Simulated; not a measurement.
**C18HN: nudged elastic band (part 2 of 2)**

The same run, continued: C18HN (slab, 20 atoms in the cell); DFT r2SCAN-D3(BJ), scalar-relativistic, plane waves, PAW, PAW set soft_1, no spin polarisation; cutoff 500 eV, 2×2×1 k-mesh, Gaussian smearing of 0.05 eV. The run did not end well. It belongs to a series of runs on one base structure; here: band between the two ends.

Geometry of the input (Å; fractional positions):
```
7.3980  0.0000  0.0000
-3.6990  6.4069  0.0000
0.0000  0.0000  12.0000
C  -0.0008  0.0070  0.0775
C  0.2193  0.1204  0.0850
C  0.0005  0.3397  0.0780
C  0.2201  0.4494  0.0784
C  -0.0007  0.6716  0.0775
C  0.2200  0.7787  0.0850
C  0.3262  0.0028  0.1094
C  0.5625  0.1209  0.1094
C  0.3307  0.3369  0.0825
C  0.5579  0.4506  0.0825
C  0.3309  0.6726  0.0822
C  0.5578  0.7860  0.0822
C  0.6686  0.0030  0.0850
C  0.8893  0.1166  0.0775
C  0.6693  0.3454  0.0850
C  0.8894  0.4521  0.0774
C  0.6685  0.6736  0.0784
C  0.8881  0.7835  0.0780
N  0.4443  0.0688  0.2158
H  0.4443  -0.0580  0.2491
```

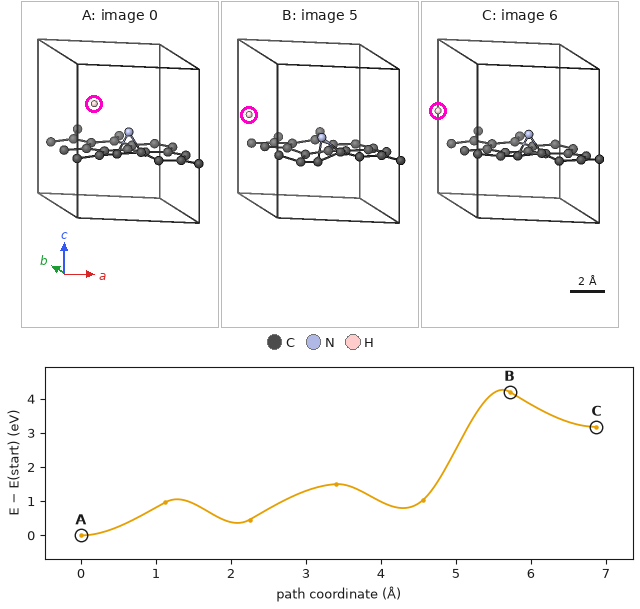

*Images of the last band (counted from 0; ball-and-stick, simulation cell, with the vacuum cut short, seen slightly off an axis), with the moving atom and its periodic copies ringed, above the energy along the path; the line is a cubic interpolation that uses the forces.*

The highest image is number 5, 4.207 eV above the start and 1.026 eV above the end; the end lies 3.180 eV above the start. The path is 6.88 Å long, and H20 moves most (3.56 Å). The band had not converged after 16 iterations.

```
Step failed. What follows is not a result of the run: it is the report of the last solve that finished, which converged after 8 SCF iterations.
Free energy (F): -4924.168118 eV
Harris-Foulkes:  -4924.168118 eV  (|F-HF|=4.18e-10)
Internal energy: -4924.168118 eV  (E = F + TS)
E sigma→0 (E₀):  -4924.168118 eV
Fermi energy:    -1.282916 eV
--- Per-component energies (eV) ---
  E_band       = -844.540785
  E_kinetic    = 1731.502932
  E_local      = -18060.094625  (includes V_loc(G=0)·N_el)
  E_nonlocal   = 450.571926
  E_hartree    = 8181.448108
  E_xc         = -895.836920
  E_vxc        = -1238.536040  (∫ρ·V_xc dr)
  E_paw        = -1958.069556  (= ΣΔE_a)
  E_vpaw       = -161.402257  (= ΣTr[D̂ρ^β])
  E_aug_tail   = -0.000051  (compensation charges beyond the density's cutoff)
  E_vtau       = 70.517079  (kinetic-family band-sum trace: ∫τ·v_τ [+ j·A + Jᵃ·Aᵃ] dr)
  E_ewald      = 5627.456530
  E_disp       = -0.670969  (pairwise vdW)
  E_core_change = -0.475495  (= ΣΔE_core)
  E_smearing   = -0.000000  (= −TS)
  E_closure    = 0.000000  (closes the sum)
  Σ components = -4924.168118   (vs F -4924.168118, Δ=0.00e0)
--- Forces (eV/Å), atoms counted from 1 ---
  atom   1  C     -0.05937217    -0.00105083     0.22172112
  atom   2  C      0.06656292    -0.03725262     0.46038269
  atom   3  C      0.00426469    -0.00911279    -0.34972108
  atom   4  C     -0.01354773     0.00293511    -0.08379320
  atom   5  C     -0.01409011     0.02736634    -0.06574320
  atom   6  C      0.03425535     0.08816946     0.23355711
  atom   7  C      0.06156057     0.07429245     0.70158659
  atom   8  C     -0.02842506    -0.02534451     0.08943869
  atom   9  C      0.04438373    -0.11020219     0.17986785
  atom  10  C      0.02827258    -0.02575156    -0.05083652
  atom  11  C      0.00687006    -0.00850606    -0.02415549
  atom  12  C     -0.00864991     0.00599460    -0.16635345
  atom  13  C     -0.05125844    -0.01604334    -0.30923729
  atom  14  C     -0.02500533     0.03561405    -0.34922465
  atom  15  C     -0.01912858    -0.04855506    -0.17908060
  atom  16  C      0.01692899     0.00938864    -0.33699193
  atom  17  C      0.01361215    -0.02446353    -0.13114224
  atom  18  C      0.02709791    -0.00144354    -0.01218054
  atom  19  N      1.20010823     0.03551248    -0.00908296
  atom  20  H     -1.28453283     0.02846613     0.18096279
  max |Σ_I F_I| component: 9.30e-5 eV/Å
--- Band table (eV) ---
  k-point 0: bands = ["-23.2074", "-21.1930", "-19.5942", "-19.3285", "-19.2884", "-19.2200", "-19.1753", "-16.4302", "-14.9111", "-14.8450", "-14.7963", "-13.4960", "-12.3484", "-12.2966", "-11.8164", "-11.7354", "-11.5936", "-11.5369", "-11.3804", "-10.8749", "-9.3353", "-8.1797", "-7.7676", "-7.5516", "-7.5354", "-7.4989", "-7.3138", "-7.2513", "-6.9256", "-6.2249", "-5.9957", "-5.9082", "-5.1820", "-4.6423", "-4.3839", "-3.8894", "-2.6432", "-2.1817", "-1.8601", "-0.9188", "0.1870", "1.3531", "2.4900", "2.8674", "3.6723", "3.8352", "3.8614", "3.9969", "4.5074", "4.7506", "5.5485", "6.0411", "6.0948", "6.1936", "6.2285", "6.3469", "6.4658", "6.6712", "6.7394"]
  k-point 1: bands = ["-23.1143", "-21.2886", "-20.6283", "-20.0068", "-18.7093", "-17.5466", "-17.3912", "-17.2802", "-16.8218", "-15.2986", "-14.7492", "-13.6120", "-13.4724", "-13.3481", "-12.4731", "-10.3446", "-9.9305", "-9.8849", "-9.6609", "-9.6119", "-9.5809", "-9.0307", "-8.5163", "-8.1682", "-8.0417", "-7.9469", "-7.4735", "-7.1080", "-6.8156", "-6.3709", "-5.9293", "-5.7418", "-5.4201", "-5.1881", "-4.2447", "-3.9947", "-3.7884", "-2.3113", "-1.9208", "-0.4782", "0.2479", "1.3130", "1.5409", "2.6545", "3.5875", "3.6201", "4.2593", "4.2681", "4.7089", "4.8808", "5.2956", "5.4075", "5.4917", "5.9016", "6.1232", "6.3545", "6.5243", "6.9663", "7.2046"]
  k-point 2: bands = ["-23.1039", "-21.3801", "-20.5278", "-20.0148", "-18.7043", "-17.5382", "-17.4073", "-17.2622", "-16.6201", "-15.8613", "-14.4981", "-13.6065", "-13.4355", "-13.3569", "-12.3649", "-10.2647", "-9.9058", "-9.8554", "-9.7479", "-9.6849", "-9.5755", "-9.2134", "-8.2544", "-8.1508", "-8.0718", "-7.7766", "-7.3617", "-7.1340", "-7.0468", "-6.3840", "-6.1317", "-5.8217", "-5.5513", "-5.1197", "-4.3044", "-4.0339", "-3.7164", "-1.7324", "-1.5925", "-0.9734", "-0.1978", "1.1808", "1.7369", "2.5421", "3.5224", "3.8575", "4.4699", "4.5935", "4.7184", "5.3083", "5.3504", "5.4633", "5.5966", "5.8879", "6.1047", "6.3556", "6.4523", "6.5268", "6.9666"]
  k-point 3: bands = ["-23.1085", "-21.3383", "-20.5956", "-19.9627", "-18.7521", "-17.5607", "-17.3586", "-17.3092", "-16.8003", "-15.2453", "-14.7215", "-13.6184", "-13.5031", "-13.3492", "-12.7138", "-10.1254", "-9.8986", "-9.8062", "-9.7190", "-9.6589", "-9.5433", "-9.1234", "-8.2858", "-8.1462", "-7.9212", "-7.7448", "-7.5774", "-7.1626", "-7.0234", "-6.4398", "-6.2059", "-5.9000", "-5.4135", "-5.0823", "-4.0097", "-3.9933", "-3.6855", "-2.5363", "-1.9245", "-0.5811", "0.5665", "1.1821", "1.4593", "2.9325", "3.3111", "3.5944", "3.9117", "4.5565", "4.7114", "5.2441", "5.2878", "5.4224", "5.4587", "5.9032", "6.1492", "6.4259", "6.5507", "7.0403", "7.1202"]
End of that report.
this run last wrote the band of iteration 16 to [file]
Error: NEB band did not converge after 16 iterations: max|band force component| = 9.98e-1 eV/Å (threshold 5.0e-2); raise `neb.max_iterations` in a new run, which can start from the last band evaluated (`neb.initial_path`, with `crystal.atoms` and `neb.final_atoms` set to its first and last images), add images, or start from endpoints closer to local minima. Where this run's directory can be resumed (`checkpoint.write`), a resume goes on for up to `neb.max_iterations` more; to start a new run from the last band, take its images' positions from the `neb_iteration` event of iteration 16 (`data.images[].positions_ang`), in the event stream of the run that computed that iteration (not this run's, if it was resumed behind it). With `checkpoint.write`, `steps/00-neb/state/checkpoint.json` in the run directory holds the last saved band, under `neb.evaluated.images[].positions_ang` (a band under a hybrid functional on support functions is neither saved nor resumed: `neb.initial_path` says where its path is): check the last entry of `neb.iterations` there, which is earlier than 16 if that iteration was not saved or its write failed. If the band's step has no `state` directory and holds `state.next`, a write was cut short, and the file is under `state.next` instead (behind a loss of power it can be under `state.prev`)
this run wrote the band of iteration 16 to [file] as well, whether or not its events were kept: a new run's `neb.initial_path` can list its `images[].positions_ang`
a run's events are kept only if it was started with --events-out <file>, and are in that file
```

**The last band as extended XYZ (Å, eV, eV/Å)**
```
20
Lattice="7.3980 0.0000 0.0000 -3.6990 6.4069 0.0000 0.0000 0.0000 12.0000" Properties=species:S:1:pos:R:3:forces:R:3 image=0 energy=-4928.37472
C    -0.0317    0.0452    0.9294    0.0021  -0.0038   0.0007
C     1.1772    0.7717    1.0199    0.0089  -0.0160   0.0016
C    -1.2530    2.1764    0.9363   -0.0046   0.0002  -0.0022
C    -0.0338    2.8791    0.9407   -0.0037   0.0072  -0.0056
C    -2.4894    4.3027    0.9300    0.0047   0.0058   0.0010
C    -1.2528    4.9893    1.0199    0.0037   0.0103   0.0026
C     2.4027    0.0179    1.3126   -0.0069  -0.0131   0.0010
C     3.7137    0.7748    1.3124    0.0137  -0.0019   0.0020
C     1.2001    2.1588    0.9905   -0.0006   0.0067   0.0053
C     2.4609    2.8867    0.9904   -0.0051   0.0040   0.0049
C    -0.0401    4.3089    0.9869    0.0008   0.0036   0.0026
C     1.2189    5.0358    0.9869   -0.0033   0.0003   0.0027
C     4.9351    0.0194    1.0197   -0.0118   0.0024   0.0037
C     6.1479    0.7470    0.9299   -0.0074  -0.0007   0.0008
C     3.6736    2.2130    1.0197    0.0092  -0.0149   0.0033
C     4.9072    2.8966    0.9293    0.0024  -0.0033   0.0005
C     2.4540    4.3154    0.9407   -0.0043   0.0064  -0.0060
C     3.6721    5.0200    0.9364    0.0025   0.0041  -0.0022
N     3.0325    0.4411    2.5896    0.0010   0.0007  -0.0033
H     3.5017   -0.3716    2.9890   -0.0012   0.0019  -0.0137
20
Lattice="7.3980 0.0000 0.0000 -3.6990 6.4069 0.0000 0.0000 0.0000 12.0000" Properties=species:S:1:pos:R:3:forces:R:3 image=1 energy=-4927.40491
C    -0.0113   -0.0029    0.8464   -0.0693   0.0308  -0.0238
C     1.1941    0.7283    0.8388   -0.1161   0.0436  -0.0878
C    -1.2151    2.1276    0.9347   -0.0550   0.0338  -0.0141
C     0.0035    2.8347    0.8968   -0.0630   0.0177  -0.0062
C    -2.4497    4.2551    0.8893   -0.0835   0.0496   0.0229
C    -1.2171    4.9444    1.0017   -0.0648   0.0500   0.0645
C     2.3960   -0.0133    1.2375   -0.1588  -0.0140  -0.1182
C     3.7259    0.7451    1.3813    0.0190   0.0738  -0.0738
C     1.2331    2.1162    0.8713   -0.0779   0.0601  -0.0402
C     2.4981    2.8394    0.9174   -0.0545   0.0461  -0.0354
C    -0.0037    4.2656    0.9862   -0.0625   0.0466   0.0379
C     1.2533    4.9906    1.0198   -0.0573   0.0287   0.0145
C     4.9625   -0.0289    1.1315   -0.0252   0.0316  -0.0159
C     6.1714    0.6976    0.9549   -0.0674   0.0242  -0.0283
C     3.7146    2.1693    0.9939   -0.0314   0.0941  -0.0825
C     4.9479    2.8494    0.9214   -0.0839   0.0488  -0.0413
C     2.4899    4.2687    0.9077   -0.0553   0.0157  -0.0287
C     3.7092    4.9710    0.8831   -0.0517   0.0328  -0.0138
N     2.8110    0.5599    2.4671    0.2406   0.2866   0.2013
H     2.7480    0.2002    3.3924    0.9181  -1.0006   0.2687
20
Lattice="7.3980 0.0000 0.0000 -3.6990 6.4069 0.0000 0.0000 0.0000 12.0000" Properties=species:S:1:pos:R:3:forces:R:3 image=2 energy=-4927.90976
C     0.0051   -0.0165    0.8989   -0.1728  -0.0414  -0.1121
C     1.2190    0.7066    0.9317   -0.1702   0.0355  -0.2836
C    -1.2084    2.1144    0.9391   -0.0743  -0.0262   0.0445
C     0.0138    2.8182    0.9134   -0.0958  -0.0867  -0.0204
C    -2.4438    4.2279    0.8814   -0.1875  -0.0497  -0.0347
C    -1.2096    4.9068    0.9175   -0.0521  -0.0393  -0.1353
C     2.4251   -0.0718    1.2159    0.2002   0.0405  -0.1303
C     3.7062    0.7017    1.3497   -0.4944  -0.1181   0.4332
C     1.2479    2.1001    0.9455   -0.0969  -0.0751  -0.0888
C     2.5036    2.8308    0.9705   -0.0860   0.0284  -0.0053
C     0.0066    4.2440    0.9337   -0.0567  -0.0055   0.0498
C     1.2612    4.9822    0.9778   -0.0659  -0.0331   0.0914
C     4.9640   -0.0370    1.0712   -0.2316  -0.0374   0.4494
C     6.1823    0.6856    0.9547   -0.1230  -0.0452   0.0628
C     3.7057    2.1397    1.0503   -0.0719  -0.0981   0.2100
C     4.9490    2.8228    0.9389   -0.1138  -0.0688   0.0248
C     2.4993    4.2622    0.9276   -0.1173  -0.0771  -0.1008
C     3.7195    4.9603    0.9095   -0.0346  -0.0476  -0.0341
N     2.8628    0.1826    2.6117    0.7635   0.5139  -0.5739
H     2.1169    0.8469    2.8976    1.2810   0.2309   0.1533
20
Lattice="7.3980 0.0000 0.0000 -3.6990 6.4069 0.0000 0.0000 0.0000 12.0000" Properties=species:S:1:pos:R:3:forces:R:3 image=3 energy=-4926.87208
C     0.0457    0.0088    0.9365    0.1809  -0.1016  -0.0201
C     1.2803    0.7421    0.9874    0.0079  -0.2212   0.0289
C    -1.1834    2.1428    0.8975    0.0783  -0.0179   0.1441
C     0.0457    2.8577    0.8885   -0.0867  -0.0753  -0.0059
C    -2.4061    4.2653    0.9175   -0.3747   0.0965   0.0623
C    -1.1847    4.9588    0.9887    0.0735   0.4794   0.1255
C     2.5310    0.0110    1.2922   -0.7732  -0.2931   0.2515
C     3.7738    0.7405    0.9871   -0.2656  -0.0247   0.2433
C     1.2868    2.1437    0.9118    0.0423   0.0258   0.0139
C     2.5192    2.8548    0.9066   -0.1631  -0.0998   0.1410
C     0.0383    4.2645    0.9163    0.3075   0.1418   0.1230
C     1.2845    4.9991    0.9285   -0.2598  -0.0950   0.0753
C     4.9830    0.0177    0.9445    0.4735  -0.3861  -0.0741
C     6.2179    0.7192    0.9186   -0.1200   0.2139  -0.0470
C     3.7499    2.1289    0.9298    0.1491   0.5109  -0.1879
C     4.9884    2.8556    0.9000    0.0685  -0.0672  -0.0834
C     2.5102    4.2802    0.9114    0.3244   0.2272  -0.0751
C     3.7479    4.9991    0.9197    0.0069  -0.2023   0.0343
N     2.4113    0.0324    2.8529    0.8255  -0.0569  -0.9655
H     1.4512    0.2751    3.0644   -0.4954  -0.0543   0.2160
20
Lattice="7.3980 0.0000 0.0000 -3.6990 6.4069 0.0000 0.0000 0.0000 12.0000" Properties=species:S:1:pos:R:3:forces:R:3 image=4 energy=-4927.34018
C     0.0470   -0.0048    0.9470   -0.1819  -0.0761  -0.4609
C     1.2991    0.7607    0.9909    0.2607  -0.1441   1.0294
C    -1.1623    2.1445    1.0544    0.0046   0.0029  -0.3718
C     0.0711    2.8639    0.9320    0.0235   0.0598  -0.1995
C    -2.3810    4.2641    0.9086    0.0490   0.0312   0.0548
C    -1.1667    4.9368    0.8773   -0.0093   0.0974   0.2432
C     2.5527   -0.0279    1.0983   -0.1281   0.1728   1.0063
C     3.8054    0.7386    1.0763    0.2168   0.0895  -0.8428
C     1.3123    2.1966    0.8544    0.1149   0.0366   0.1985
C     2.5250    2.8666    0.9292   -0.0335  -0.0177   0.0017
C     0.0716    4.2674    0.9381    0.0304  -0.0212  -0.0879
C     1.3060    4.9886    1.0303    0.0059   0.0258  -0.1881
C     5.0135    0.0119    1.1122    0.0110   0.0499  -0.4862
C     6.2321    0.7154    1.0850    0.0385  -0.0259  -0.5315
C     3.7753    2.1281    1.0348    0.0856  -0.1673  -0.2294
C     5.0099    2.8429    1.0295    0.1201   0.0279  -0.2355
C     2.5288    4.2896    0.9854   -0.0435   0.0536  -0.1022
C     3.7639    5.0044    0.9408   -0.0214   0.1657  -0.0349
N     1.9533    0.3833    2.3930   -1.9074   0.1022   0.0286
H     1.0984   -0.1836    2.5461    1.3640  -0.4627   1.2085
20
Lattice="7.3980 0.0000 0.0000 -3.6990 6.4069 0.0000 0.0000 0.0000 12.0000" Properties=species:S:1:pos:R:3:forces:R:3 image=5 energy=-4924.16812
C     0.0889    0.0060    1.1365   -0.0594  -0.0011   0.2217
C     1.2568    0.7740    0.6174    0.0666  -0.0373   0.4604
C    -1.1990    2.1299    1.1641    0.0043  -0.0091  -0.3497
C     0.0261    2.8417    0.9834   -0.0135   0.0029  -0.0838
C    -2.4320    4.2355    0.8748   -0.0141   0.0274  -0.0657
C    -1.1957    4.9367    0.8003    0.0343   0.0882   0.2336
C     2.4619   -0.0151    0.8462    0.0616   0.0743   0.7016
C     3.6863    0.7050    1.3449   -0.0284  -0.0253   0.0894
C     1.2650    2.1532    0.7886    0.0444  -0.1102   0.1799
C     2.5141    2.8572    0.9159    0.0283  -0.0258  -0.0508
C     0.0366    4.2682    0.9582    0.0069  -0.0085  -0.0242
C     1.2786    4.9913    1.0775   -0.0086   0.0060  -0.1664
C     4.9894   -0.0131    1.2603   -0.0513  -0.0160  -0.3092
C     6.1876    0.7106    1.2394   -0.0250   0.0356  -0.3492
C     3.7174    2.1628    1.1024   -0.0191  -0.0486  -0.1791
C     4.9534    2.8335    1.0905    0.0169   0.0094  -0.3370
C     2.5183    4.2760    0.9937    0.0136  -0.0245  -0.1311
C     3.7465    4.9466    0.9332    0.0271  -0.0014  -0.0122
N     2.6417    0.2578    2.2773    1.2001   0.0355  -0.0091
H     0.6783    0.0188    2.1221   -1.2845   0.0285   0.1810
20
Lattice="7.3980 0.0000 0.0000 -3.6990 6.4069 0.0000 0.0000 0.0000 12.0000" Properties=species:S:1:pos:R:3:forces:R:3 image=6 energy=-4925.19428
C     0.0190   -0.0052    1.2123    0.0068   0.0205   0.0024
C     1.2647    0.7409    0.9859   -0.0002  -0.0169   0.0131
C    -1.2169    2.1250    0.9083    0.0018   0.0047   0.0077
C     0.0189    2.8319    0.9040    0.0029  -0.0064  -0.0013
C    -2.4459    4.2546    0.8381    0.0096   0.0063  -0.0101
C    -1.2071    4.9440    0.9214   -0.0026  -0.0229   0.0064
C     2.4584   -0.0406    1.2099    0.0054   0.0029  -0.0237
C     3.7480    0.7299    1.2685   -0.0209  -0.0065  -0.0077
C     1.2624    2.1224    0.9084   -0.0048   0.0247   0.0009
C     2.5035    2.8432    0.8788   -0.0015  -0.0037  -0.0023
C     0.0229    4.2548    0.9256    0.0042   0.0082  -0.0069
C     1.2644    4.9803    0.9536   -0.0034  -0.0065   0.0083
C     4.9717   -0.0176    1.0020    0.0208  -0.0170   0.0011
C     6.1555    0.7164    0.9677   -0.0139   0.0087  -0.0037
C     3.7198    2.1554    0.9396    0.0025   0.0282   0.0023
C     4.9417    2.8371    0.8525   -0.0039  -0.0092  -0.0001
C     2.5055    4.2630    0.8935   -0.0101  -0.0004  -0.0099
C     3.7272    4.9443    0.9115    0.0033  -0.0210   0.0113
N     3.0554    0.3206    2.4764    0.0106   0.0101   0.0127
H     0.0152   -0.0338    2.3319   -0.0069  -0.0036  -0.0003
```

**What the run reported**

```csv
quantity,value
outcome,not converged
"highest image above the start (band not converged)",4.207 eV
"highest image above the end",1.026 eV
wall time,55 min (CPU time 88 min)
peak memory,3.4 GiB
```

**What went wrong**

The run did not converge: “NEB band did not converge after 16 iterations: max|band force component| = 9.98e-1 eV/Å (threshold 5.0e-2); raise `neb.max_iterations` in a new run, which can start from the last band evaluated (`neb.initial_path`, with `crystal.atoms` and `neb.final_atoms` set to its first and last images), add images, or start from endpoints closer to local minima …” Its last values aren't those of a finished run. Notes on the run: the dispersion correction has no parameters fitted for this combination and takes those fitted for r2SCAN with other terms.

Hardware: 2 threads of Arm Neoverse V1. The host was shared with other jobs. The program was a development build.
